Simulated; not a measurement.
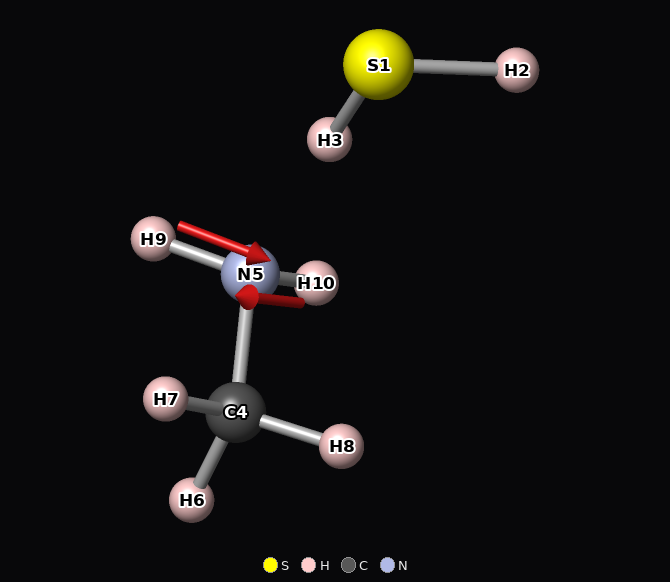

The arrows show one normal mode. Harmonic vibrations computed with RKS PBE0-D4/def2-TZVP at a stationary point of the same level.

> Describe the motion.

Mostly in-phase stretching of 2 N–H bonds.

> At what wavenumber does it lie?

3533 cm⁻¹; it is mode 23 of 24 counted from the lowest.

Run time: the PBE0-D4/def2-TZVP vibrational analysis behind this (10 atoms in its input) took 38 s on 4 threads of Intel Xeon Platinum 8488C. The host was shared, and the program was a development build.
